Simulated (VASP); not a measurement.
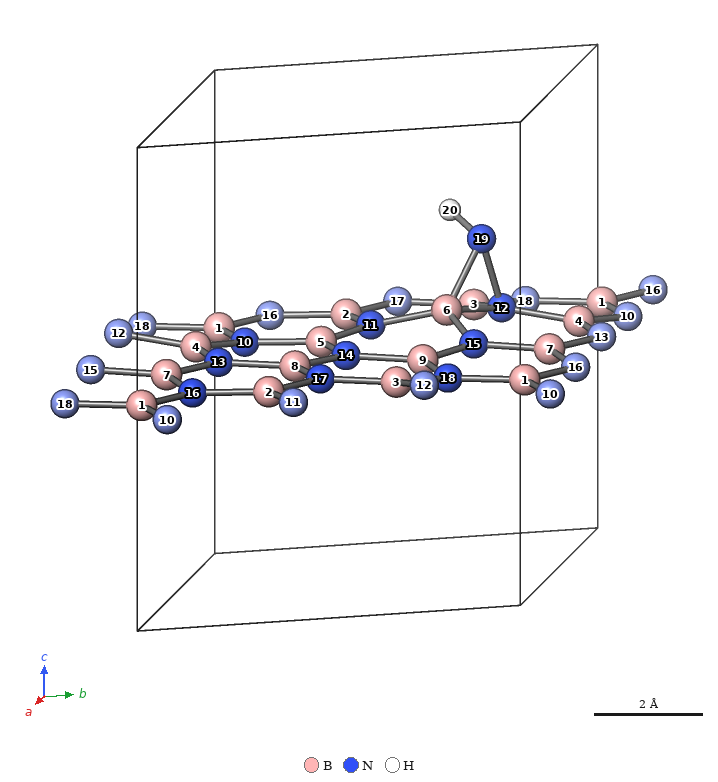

The starting structure (ball-and-stick view of the cell of the calculation, with the vacuum cut short, seen slightly off an axis; neighbours outside the cell are drawn fainter; atoms are numbered from 1 in the order of the input).

# Run report: B$_{9}$HN$_{10}$, molecular dynamics (part 1 of 6)

- system: B$_{9}$HN$_{10}$ (slab, 20 atoms in the cell)
- method: Kohn-Sham DFT of a periodic cell, PBE with D3(BJ), VASP PAW PBE potentials, recommended, no spin polarisation (VASP 6.6.1)

It belongs to a series of runs on one base structure; here: dynamics from the start.

## INCAR
```
PREC = Accurate
ENCUT = 520
EDIFF = 1E-5
ISMEAR = -1
SIGMA = 0.05
LREAL = Auto
LASPH = T
NELM = 100
ALGO = Normal
ISIF = 2
LWAVE = F
LCHARG = T
GGA = PE
IVDW = 12
NBANDS = 55
IBRION = 0
NSW = 40
POTIM = 0.5
TEBEG = 900.0
TEEND = 900.0
ISYM = 0
NELMIN = 4
RANDOM_SEED = 535172 0 0
MDALGO = 3
LANGEVIN_GAMMA = 10 10 10
```

## KPOINTS
```
Automatic mesh
0
Gamma
  2 2 1
```

## POSCAR
```
B9HN10
1.0
    7.5300000000      0.0000000000      0.0000000000
   -3.7650000000      6.5211710000      0.0000000000
    0.0000000000      0.0000000000     12.0000000000
B N H
9 10 1
Direct
    0.0075001000      0.0128970900      0.0740840500
    0.0098767600      0.3452384800      0.0826197200
    0.0003498300      0.6764909200      0.0832419200
    0.3438160600      0.0203358800      0.0852407000
    0.3408858200      0.3469991300      0.0797657200
    0.3455453600      0.6753404800      0.1169689900
    0.6742220500      0.0101560900      0.0820125800
    0.6739056700      0.3456619700      0.0819071400
    0.6730585300      0.6793294800      0.0779958000
    0.2302414700      0.1245829900      0.0743490100
    0.2292409900      0.4536678900      0.0881893600
    0.2250313600      0.7946673600      0.1009103900
    0.5633897300      0.1236051700      0.0833499600
    0.5636966600      0.4566350100      0.0806046500
    0.5662731000      0.7906393200      0.0856530600
    0.8967652900      0.1232249700      0.0758111600
    0.8968193600      0.4567825000      0.0845087200
    0.8959396500      0.7898839900      0.0721573200
    0.2872448700      0.7544566500      0.2190968700
    0.1500458400      0.6441405400      0.2523655900
```

Machine: 1 thread of Intel Xeon (Granite Rapids), 64 GiB of memory available, shared host.

Run as:
```bash
cat potpaw_PBE.64/B/POTCAR potpaw_PBE.64/N/POTCAR potpaw_PBE.64/H/POTCAR > POTCAR
mpirun -np 1 vasp_std > vasp.out
```

## OSZICAR
```
N       E                     dE             d eps       ncg     rms          rms(c)
DAV:   1     0.699076150397E+03    0.69908E+03   -0.31465E+04   448   0.112E+03
DAV:   2    -0.662828525170E+02   -0.76536E+03   -0.72956E+03   649   0.281E+02
DAV:   3    -0.180944477540E+03   -0.11466E+03   -0.11379E+03   528   0.119E+02
DAV:   4    -0.184860412279E+03   -0.39159E+01   -0.39056E+01   584   0.270E+01
DAV:   5    -0.184943436633E+03   -0.83024E-01   -0.82982E-01   576   0.331E+00    0.245E+01
DAV:   6    -0.169927068076E+03    0.15016E+02   -0.39149E+01   521   0.241E+01    0.111E+01
DAV:   7    -0.168226956902E+03    0.17001E+01   -0.36207E+00   592   0.724E+00    0.678E+00
DAV:   8    -0.167489480057E+03    0.73748E+00   -0.16519E+00   528   0.484E+00    0.106E+00
DAV:   9    -0.167455009102E+03    0.34471E-01   -0.11922E-01   538   0.160E+00    0.549E-01
DAV:  10    -0.167423799926E+03    0.31209E-01   -0.24025E-02   529   0.621E-01    0.263E-01
DAV:  11    -0.167410235380E+03    0.13565E-01   -0.46859E-03   544   0.358E-01    0.157E-01
DAV:  12    -0.167401953725E+03    0.82817E-02   -0.55067E-03   498   0.258E-01    0.138E-01
DAV:  13    -0.167399037621E+03    0.29161E-02   -0.54083E-03   476   0.248E-01    0.684E-02
DAV:  14    -0.167404063605E+03   -0.50260E-02   -0.90522E-04   553   0.125E-01    0.511E-02
DAV:  15    -0.167412957657E+03   -0.88941E-02   -0.14701E-03   490   0.131E-01    0.283E-02
DAV:  16    -0.167414983523E+03   -0.20259E-02   -0.20572E-04   521   0.578E-02    0.156E-02
DAV:  17    -0.167415914665E+03   -0.93114E-03   -0.11882E-04   431   0.365E-02    0.749E-03
DAV:  18    -0.167416170333E+03   -0.25567E-03   -0.21741E-05   450   0.187E-02    0.319E-03
DAV:  19    -0.167416282998E+03   -0.11266E-03   -0.10191E-05   368   0.897E-03    0.159E-03
DAV:  20    -0.167416309203E+03   -0.26205E-04   -0.24039E-06   396   0.401E-03    0.520E-04
DAV:  21    -0.167416316452E+03   -0.72494E-05   -0.71673E-07   358   0.208E-03
      1 T=   887. E= -.16667864E+03 F= -.16897195E+03 E0= -.16897195E+03  EK= 0.22933E+01 SP= 0.00E+00 SK= 0.00E+00
       N       E                     dE             d eps       ncg     rms          rms(c)
DAV:   1    -0.167398541158E+03    0.17768E-01   -0.21632E+00   440   0.667E+00    0.347E-01
DAV:   2    -0.167400544782E+03   -0.20036E-02   -0.43481E-02   537   0.952E-01    0.218E-01
DAV:   3    -0.167399787004E+03    0.75778E-03   -0.21357E-03   522   0.247E-01    0.121E-01
DAV:   4    -0.167399671810E+03    0.11519E-03   -0.10296E-03   469   0.147E-01    0.411E-02
DAV:   5    -0.167399671963E+03   -0.15254E-06   -0.11560E-04   536   0.570E-02    0.250E-02
DAV:   6    -0.167399676309E+03   -0.43461E-05   -0.17027E-05   333   0.202E-02
      2 T=   867. E= -.16671373E+03 F= -.16895522E+03 E0= -.16895522E+03  EK= 0.22415E+01 SP= 0.00E+00 SK= 0.00E+00
       N       E                     dE             d eps       ncg     rms          rms(c)
DAV:   1    -0.167351097380E+03    0.48575E-01   -0.20903E-02   471   0.143E+00    0.907E-02
DAV:   2    -0.167351773255E+03   -0.67588E-03   -0.69497E-03   512   0.396E-01    0.503E-02
DAV:   3    -0.167351754407E+03    0.18848E-04   -0.74450E-05   545   0.474E-02    0.355E-02
DAV:   4    -0.167351751065E+03    0.33419E-05   -0.75219E-05   484   0.440E-02
      3 T=   844. E= -.16672510E+03 F= -.16890723E+03 E0= -.16890723E+03  EK= 0.21821E+01 SP= 0.00E+00 SK= 0.00E+00
       N       E                     dE             d eps       ncg     rms          rms(c)
DAV:   1    -0.167273948299E+03    0.77806E-01   -0.31767E-02   471   0.150E+00    0.810E-02
DAV:   2    -0.167274623119E+03   -0.67482E-03   -0.71681E-03   497   0.403E-01    0.589E-02
DAV:   3    -0.167274598815E+03    0.24304E-04   -0.97996E-05   552   0.531E-02    0.425E-02
DAV:   4    -0.167274587790E+03    0.11025E-04   -0.69494E-05   484   0.428E-02    0.214E-02
DAV:   5    -0.167274593518E+03   -0.57280E-05   -0.15780E-05   370   0.192E-02
      4 T=   802. E= -.16675728E+03 F= -.16883004E+03 E0= -.16883004E+03  EK= 0.20728E+01 SP= 0.00E+00 SK= 0.00E+00
       N       E                     dE             d eps       ncg     rms          rms(c)
DAV:   1    -0.167170738074E+03    0.10385E+00   -0.39047E-02   472   0.152E+00    0.924E-02
DAV:   2    -0.167171445935E+03   -0.70786E-03   -0.76348E-03   496   0.419E-01    0.615E-02
DAV:   3    -0.167171427470E+03    0.18465E-04   -0.10942E-04   538   0.546E-02    0.434E-02
DAV:   4    -0.167171417928E+03    0.95417E-05   -0.60117E-05   476   0.382E-02
      5 T=   758. E= -.16676832E+03 F= -.16872685E+03 E0= -.16872685E+03  EK= 0.19585E+01 SP= 0.00E+00 SK= 0.00E+00
       N       E                     dE             d eps       ncg     rms          rms(c)
DAV:   1    -0.167046391961E+03    0.12504E+00   -0.24677E-02   440   0.134E+00    0.780E-02
DAV:   2    -0.167046948473E+03   -0.55651E-03   -0.59329E-03   475   0.362E-01    0.526E-02
DAV:   3    -0.167046931749E+03    0.16724E-04   -0.73359E-05   545   0.448E-02    0.375E-02
DAV:   4    -0.167046919029E+03    0.12720E-04   -0.49000E-05   439   0.367E-02    0.185E-02
DAV:   5    -0.167046919660E+03   -0.63106E-06   -0.11607E-05   371   0.163E-02
      6 T=   745. E= -.16667590E+03 F= -.16860233E+03 E0= -.16860233E+03  EK= 0.19264E+01 SP= 0.00E+00 SK= 0.00E+00
       N       E                     dE             d eps       ncg     rms          rms(c)
DAV:   1    -0.166903474385E+03    0.14344E+00   -0.33395E-02   440   0.140E+00    0.922E-02
DAV:   2    -0.166904087879E+03   -0.61349E-03   -0.66533E-03   468   0.389E-01    0.525E-02
DAV:   3    -0.166904069640E+03    0.18239E-04   -0.82748E-05   524   0.497E-02    0.371E-02
DAV:   4    -0.166904060126E+03    0.95136E-05   -0.57307E-05   476   0.381E-02
      7 T=   710. E= -.16662406E+03 F= -.16845946E+03 E0= -.16845946E+03  EK= 0.18354E+01 SP= 0.00E+00 SK= 0.00E+00
       N       E                     dE             d eps       ncg     rms          rms(c)
DAV:   1    -0.166749342550E+03    0.15473E+00   -0.26228E-02   440   0.128E+00    0.682E-02
DAV:   2    -0.166749872870E+03   -0.53032E-03   -0.55994E-03   483   0.350E-01    0.554E-02
DAV:   3    -0.166749853685E+03    0.19185E-04   -0.75705E-05   546   0.450E-02    0.406E-02
DAV:   4    -0.166749839454E+03    0.14231E-04   -0.61142E-05   463   0.395E-02    0.194E-02
DAV:   5    -0.166749840632E+03   -0.11775E-05   -0.13286E-05   379   0.179E-02
      8 T=   651. E= -.16662300E+03 F= -.16830517E+03 E0= -.16830517E+03  EK= 0.16822E+01 SP= 0.00E+00 SK= 0.00E+00
       N       E                     dE             d eps       ncg     rms          rms(c)
DAV:   1    -0.166592531215E+03    0.15731E+00   -0.35215E-02   440   0.130E+00    0.852E-02
DAV:   2    -0.166593043033E+03   -0.51182E-03   -0.56730E-03   454   0.354E-01    0.513E-02
DAV:   3    -0.166593019484E+03    0.23549E-04   -0.71231E-05   568   0.473E-02    0.361E-02
DAV:   4    -0.166593006831E+03    0.12654E-04   -0.70251E-05   447   0.430E-02    0.149E-02
DAV:   5    -0.166593007873E+03   -0.10422E-05   -0.13143E-05   371   0.181E-02
      9 T=   623. E= -.16653728E+03 F= -.16814828E+03 E0= -.16814828E+03  EK= 0.16110E+01 SP= 0.00E+00 SK= 0.00E+00
       N       E                     dE             d eps       ncg     rms          rms(c)
DAV:   1    -0.166432652310E+03    0.16035E+00   -0.24836E-02   461   0.118E+00    0.693E-02
DAV:   2    -0.166433050347E+03   -0.39804E-03   -0.43289E-03   469   0.311E-01    0.441E-02
DAV:   3    -0.166433036517E+03    0.13831E-04   -0.54823E-05   545   0.382E-02    0.319E-02
DAV:   4    -0.166433027136E+03    0.93807E-05   -0.39145E-05   439   0.305E-02
     10 T=   575. E= -.16650048E+03 F= -.16798824E+03 E0= -.16798824E+03  EK= 0.14878E+01 SP= 0.00E+00 SK= 0.00E+00
       N       E                     dE             d eps       ncg     rms          rms(c)
DAV:   1    -0.166281451173E+03    0.15159E+00   -0.30631E-02   472   0.116E+00    0.656E-02
DAV:   2    -0.166281851995E+03   -0.40082E-03   -0.43016E-03   454   0.311E-01    0.447E-02
DAV:   3    -0.166281840029E+03    0.11966E-04   -0.57004E-05   560   0.398E-02    0.317E-02
DAV:   4    -0.166281831514E+03    0.85149E-05   -0.41822E-05   431   0.323E-02
     11 T=   499. E= -.16654749E+03 F= -.16783699E+03 E0= -.16783699E+03  EK= 0.12895E+01 SP= 0.00E+00 SK= 0.00E+00
       N       E                     dE             d eps       ncg     rms          rms(c)
DAV:   1    -0.166149725212E+03    0.13211E+00   -0.21352E-02   440   0.102E+00    0.569E-02
DAV:   2    -0.166150034277E+03   -0.30906E-03   -0.33940E-03   475   0.275E-01    0.412E-02
DAV:   3    -0.166150023969E+03    0.10308E-04   -0.45929E-05   545   0.349E-02    0.295E-02
DAV:   4    -0.166150016328E+03    0.76409E-05   -0.31502E-05   398   0.289E-02
     12 T=   442. E= -.16656302E+03 F= -.16770510E+03 E0= -.16770510E+03  EK= 0.11421E+01 SP= 0.00E+00 SK= 0.00E+00
       N       E                     dE             d eps       ncg     rms          rms(c)
DAV:   1    -0.166038429407E+03    0.11159E+00   -0.24635E-02   462   0.101E+00    0.641E-02
DAV:   2    -0.166038696482E+03   -0.26708E-03   -0.30598E-03   490   0.262E-01    0.395E-02
DAV:   3    -0.166038684340E+03    0.12142E-04   -0.50025E-05   516   0.372E-02    0.274E-02
DAV:   4    -0.166038677993E+03    0.63470E-05   -0.33001E-05   422   0.307E-02
     13 T=   401. E= -.16655611E+03 F= -.16759366E+03 E0= -.16759366E+03  EK= 0.10375E+01 SP= 0.00E+00 SK= 0.00E+00
       N       E                     dE             d eps       ncg     rms          rms(c)
DAV:   1    -0.165955943317E+03    0.82741E-01   -0.24865E-02   456   0.962E-01    0.585E-02
DAV:   2    -0.165956176307E+03   -0.23299E-03   -0.26965E-03   484   0.247E-01    0.367E-02
DAV:   3    -0.165956167014E+03    0.92930E-05   -0.56560E-05   553   0.376E-02    0.253E-02
DAV:   4    -0.165956162113E+03    0.49012E-05   -0.16627E-05   325   0.213E-02
     14 T=   380. E= -.16652841E+03 F= -.16751106E+03 E0= -.16751106E+03  EK= 0.98265E+00 SP= 0.00E+00 SK= 0.00E+00
       N       E                     dE             d eps       ncg     rms          rms(c)
DAV:   1    -0.165898763114E+03    0.57404E-01   -0.29268E-02   455   0.103E+00    0.550E-02
DAV:   2    -0.165899017495E+03   -0.25438E-03   -0.28200E-03   476   0.251E-01    0.374E-02
DAV:   3    -0.165899006619E+03    0.10877E-04   -0.44012E-05   530   0.348E-02    0.261E-02
DAV:   4    -0.165898999898E+03    0.67207E-05   -0.36325E-05   460   0.296E-02
     15 T=   393. E= -.16643839E+03 F= -.16745381E+03 E0= -.16745381E+03  EK= 0.10154E+01 SP= 0.00E+00 SK= 0.00E+00
       N       E                     dE             d eps       ncg     rms          rms(c)
DAV:   1    -0.165869439613E+03    0.29567E-01   -0.38911E-02   515   0.117E+00    0.711E-02
DAV:   2    -0.165869729628E+03   -0.29002E-03   -0.36587E-03   506   0.291E-01    0.498E-02
DAV:   3    -0.165869712698E+03    0.16931E-04   -0.13138E-04   547   0.551E-02    0.327E-02
DAV:   4    -0.165869707266E+03    0.54311E-05   -0.28070E-05   413   0.268E-02
     16 T=   405. E= -.16637650E+03 F= -.16742445E+03 E0= -.16742445E+03  EK= 0.10479E+01 SP= 0.00E+00 SK= 0.00E+00
       N       E                     dE             d eps       ncg     rms          rms(c)
DAV:   1    -0.165861371483E+03    0.83412E-02   -0.25769E-02   469   0.107E+00    0.688E-02
DAV:   2    -0.165861746683E+03   -0.37520E-03   -0.40138E-03   498   0.296E-01    0.421E-02
DAV:   3    -0.165861731776E+03    0.14906E-04   -0.55035E-05   540   0.403E-02    0.294E-02
DAV:   4    -0.165861721605E+03    0.10171E-04   -0.46439E-05   469   0.341E-02    0.120E-02
DAV:   5    -0.165861721310E+03    0.29511E-06   -0.73802E-06   355   0.145E-02
     17 T=   397. E= -.16639100E+03 F= -.16741640E+03 E0= -.16741640E+03  EK= 0.10254E+01 SP= 0.00E+00 SK= 0.00E+00
       N       E                     dE             d eps       ncg     rms          rms(c)
DAV:   1    -0.165865423240E+03   -0.37016E-02   -0.26422E-02   448   0.109E+00    0.759E-02
DAV:   2    -0.165865802678E+03   -0.37944E-03   -0.43164E-03   476   0.310E-01    0.470E-02
DAV:   3    -0.165865786968E+03    0.15711E-04   -0.79095E-05   545   0.469E-02    0.342E-02
DAV:   4    -0.165865779465E+03    0.75030E-05   -0.42334E-05   462   0.305E-02
     18 T=   385. E= -.16642475E+03 F= -.16742041E+03 E0= -.16742041E+03  EK= 0.99566E+00 SP= 0.00E+00 SK= 0.00E+00
       N       E                     dE             d eps       ncg     rms          rms(c)
DAV:   1    -0.165888055567E+03   -0.22269E-01   -0.24325E-02   447   0.112E+00    0.590E-02
DAV:   2    -0.165888461344E+03   -0.40578E-03   -0.43667E-03   497   0.310E-01    0.497E-02
DAV:   3    -0.165888441295E+03    0.20049E-04   -0.66310E-05   562   0.437E-02    0.366E-02
DAV:   4    -0.165888427787E+03    0.13508E-04   -0.57695E-05   446   0.384E-02    0.167E-02
DAV:   5    -0.165888427966E+03   -0.17953E-06   -0.11187E-05   378   0.169E-02
     19 T=   380. E= -.16646001E+03 F= -.16744303E+03 E0= -.16744303E+03  EK= 0.98302E+00 SP= 0.00E+00 SK= 0.00E+00
       N       E                     dE             d eps       ncg     rms          rms(c)
DAV:   1    -0.165927745912E+03   -0.39318E-01   -0.44798E-02   501   0.132E+00    0.936E-02
DAV:   2    -0.165928293469E+03   -0.54756E-03   -0.61127E-03   498   0.365E-01    0.559E-02
DAV:   3    -0.165928263314E+03    0.30155E-04   -0.10667E-04   545   0.588E-02    0.379E-02
DAV:   4    -0.165928254846E+03    0.84687E-05   -0.84514E-05   485   0.454E-02
     20 T=   405. E= -.16643519E+03 F= -.16748288E+03 E0= -.16748288E+03  EK= 0.10477E+01 SP= 0.00E+00 SK= 0.00E+00
       N       E                     dE             d eps       ncg     rms          rms(c)
DAV:   1    -0.165973509846E+03   -0.45247E-01   -0.18307E-02   471   0.115E+00    0.731E-02
DAV:   2    -0.165973986017E+03   -0.47617E-03   -0.50052E-03   520   0.335E-01    0.498E-02
DAV:   3    -0.165973970664E+03    0.15353E-04   -0.66003E-05   553   0.447E-02    0.356E-02
DAV:   4    -0.165973965156E+03    0.55084E-05   -0.54534E-05   478   0.366E-02
     21 T=   445. E= -.16637769E+03 F= -.16752861E+03 E0= -.16752861E+03  EK= 0.11509E+01 SP= 0.00E+00 SK= 0.00E+00
       N       E                     dE             d eps       ncg     rms          rms(c)
DAV:   1    -0.166022748530E+03   -0.48778E-01   -0.19830E-02   440   0.121E+00    0.657E-02
DAV:   2    -0.166023238459E+03   -0.48993E-03   -0.53248E-03   468   0.345E-01    0.496E-02
DAV:   3    -0.166023220055E+03    0.18404E-04   -0.74875E-05   568   0.460E-02    0.368E-02
DAV:   4    -0.166023207939E+03    0.12115E-04   -0.50692E-05   446   0.363E-02    0.186E-02
DAV:   5    -0.166023208541E+03   -0.60123E-06   -0.11535E-05   387   0.167E-02
     22 T=   469. E= -.16636516E+03 F= -.16757787E+03 E0= -.16757787E+03  EK= 0.12127E+01 SP= 0.00E+00 SK= 0.00E+00
       N       E                     dE             d eps       ncg     rms          rms(c)
DAV:   1    -0.166061685998E+03   -0.38478E-01   -0.20894E-02   462   0.124E+00    0.909E-02
DAV:   2    -0.166062204519E+03   -0.51852E-03   -0.59242E-03   476   0.365E-01    0.503E-02
DAV:   3    -0.166062183053E+03    0.21467E-04   -0.11254E-04   560   0.591E-02    0.353E-02
DAV:   4    -0.166062174098E+03    0.89547E-05   -0.57917E-05   463   0.373E-02
     23 T=   483. E= -.16636931E+03 F= -.16761684E+03 E0= -.16761684E+03  EK= 0.12475E+01 SP= 0.00E+00 SK= 0.00E+00
```

Cost: the PBE+D3(BJ) dynamics run behind this (20 atoms in its input) took 27 min of wall time on one MPI rank of Intel Xeon 6975P-C (Granite Rapids). The machine was shared, so the time is rough.
